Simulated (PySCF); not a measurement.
**EPR calculation of C₂H₈GeO₂ (charge −1)**

C₂H₈GeO₂, charge −1, multiplicity 2, computed with UKS B3LYP, IGLO-III on C O, def2-TZVP-core on Ge, pcH-1 on H, non-relativistic, mean-field spin-orbit, GIAO (PySCF 2.14.0).

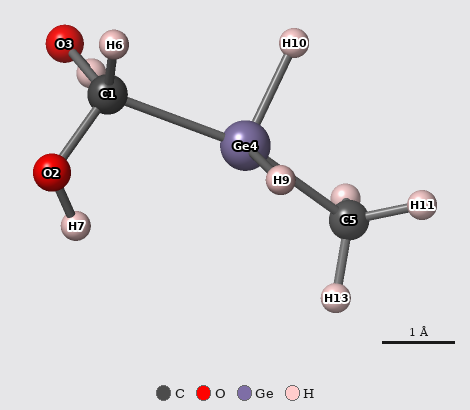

*The structure as given in the input (ball-and-stick view, seen at a tilt; atoms are numbered from 1 in the order of the input). Sticks mark near contacts.*

Bond lengths as drawn: C–Ge 2.09 to 2.15 Å, C–H 1.10 to 1.11 Å, C–O 1.40 Å, Ge–H 1.59 Å and H–O 0.97 Å.

**Input**
```
{"job": {"kind": "epr"}, "charge": -1, "multiplicity": 2}
C     -1.719152     0.210107     0.603916
O     -2.464449    -0.695417    -0.162752
O     -2.021786     1.543277     0.298563
Ge     0.370716    -0.127201     0.247247
C      2.194652    -0.271940    -0.768636
H     -1.983016     0.042780     1.663868
H     -1.901701    -0.865011    -0.938550
H     -1.372787     1.780320    -0.386729
H      0.430991    -1.564783     0.919512
H      0.897934     0.816509     1.410915
H      3.007018    -0.576555    -0.082124
H      2.453270     0.703231    -1.215312
H      2.118399    -1.012840    -1.582504
```

The first line tells a small driver script what to run in PySCF; the rest is the geometry in Å.

Hardware: 1 CPU thread, shared host.

Launch command:
```bash
OMP_NUM_THREADS=1 python <driver script> task.json out
```

**Log**
```
UKS, coarse grid
  cycle   1  E = -2308.36065198  |g| = 1.46e+00
  cycle   2  E = -2307.99380599  |g| = 1.41e+00
  cycle   3  E = -2308.51171459  |g| = 5.12e-01
  cycle   4  E = -2308.59821124  |g| = 9.94e-02
  cycle   5  E = -2308.60045637  |g| = 3.34e-02
  cycle   6  E = -2308.60088442  |g| = 1.05e-02
  cycle   7  E = -2308.60094037  |g| = 2.37e-03
  cycle   8  E = -2308.60094120  |g| = 1.15e-03
  cycle   9  E = -2308.60094152  |g| = 5.54e-04
UKS, final grid
  cycle   1  E = -2308.60094292  |g| = 3.89e-04
  cycle   2  E = -2308.60094283  |g| = 5.81e-04
  cycle   3  E = -2308.60094299  |g| = 5.87e-05
  cycle   4  E = -2308.60094300  |g| = 3.89e-05
  cycle   5  E = -2308.60094300  |g| = 9.57e-06
E = -2308.60094300 Eh   <S^2> = 0.7544 (exact 0.7500)
g shifts (ppm)      1          2          3
  rmc          -149       -149       -149
  gc            112        156         71
  oz_so       -1405       1839       3708
  total       -1441       1846       3631
hyperfine (MHz)  atom isotope    a_iso     a_fc   dipolar eigenvalues
    0   13C     190.61     190.72    -25.28    -24.39     49.67
    1   17O     -26.49     -26.55     -6.48      2.10      4.39
    2   17O     -26.69     -26.76     -6.44      2.08      4.36
    3  73Ge    -102.28    -103.07    -18.05      5.66     12.39
    4   13C     241.41     241.39    -12.71    -11.66     24.37
    5    1H      -7.00      -7.01    -12.52     -1.23     13.75
    6    1H      29.66      29.65     -6.10      0.17      5.93
    7    1H      29.98      29.98     -6.12      0.14      5.97
    8    1H     -22.51     -22.55     -2.81     -2.14      4.95
    9    1H     -22.49     -22.53     -2.81     -2.14      4.95
   10    1H      27.07      27.05     -7.08     -1.45      8.53
   11    1H     -10.29     -10.29     -7.93     -3.46     11.38
   12    1H     -10.29     -10.29     -7.92     -3.47     11.38
```

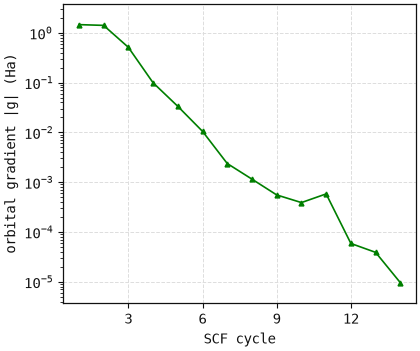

*Convergence of the self-consistent field: orbital gradient |g| against the SCF cycle.*

All cycles printed in the log are drawn one after another.

**Summary**

- outcome: converged
- total energy: −2308.600943 hartree
- ⟨S²⟩: 0.754
- isotropic g: 2.0037
- wall time: 3.1 min
- peak memory: 1.2 GiB

Hardware: one thread of Arm Neoverse V1. The machine was shared with other jobs.
